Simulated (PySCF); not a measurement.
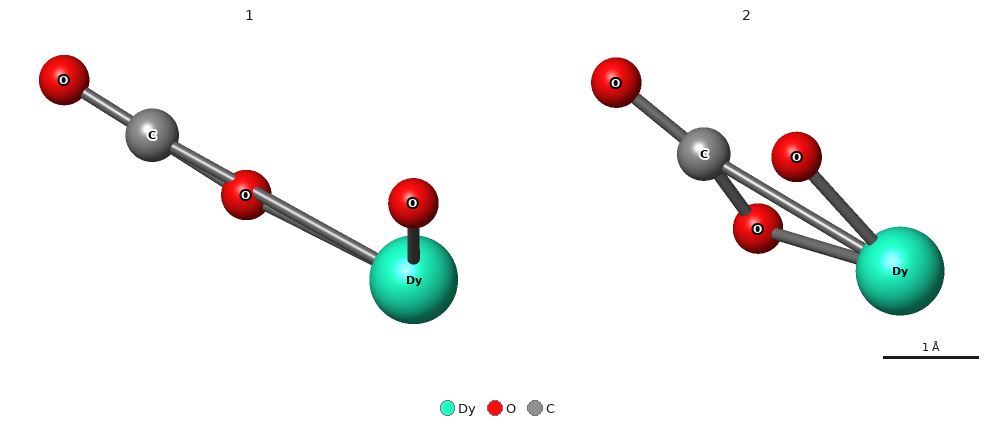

Two geometries of DyCO3 (charge +2), drawn at one scale. One is the start of a relaxation, the other its converged end. Style: ball-and-stick. Shown from a free direction.

Theory: RKS PBE0, Dy lcecp-2-SVP with ECP54, O def2-SVP, C def2-SVP; non-relativistic Hamiltonian with scalar-relativistic core potentials; density fitting (PySCF). (symmetry kept (Cs))

**Which geometry has the lower energy?**

Structure 1 is the relaxed one. The start is a saddle point found before, displaced along its imaginary mode. An O atom moves most after the best rigid fit: 1.54 Å. By element the largest moves are O 1.54 Å, C 0.77 Å, Dy 0.14 Å. Among the contacts that change: C–O 1.693 → 3.919 Å, C–Dy 2.513 → 3.362 Å, Dy–O 2.070 → 2.176 Å, C–O 1.190 → 1.126 Å. Bond angles that change, for instance: Dy–O–C 98.3° → 167.2°, O–C–O 146.8° → 179.3°, O–Dy–O 69.4° → 100.2°. After 25 geometry steps the energy has fallen by 277.6 kJ/mol. The largest force component goes from 13 to 0.015 eV/Å.

Run time: the PySCF run behind this (5 atoms in its input) needed 2.1 min (wall time) on 2 threads of Arm Neoverse V1. The host was shared, so the time is rough.
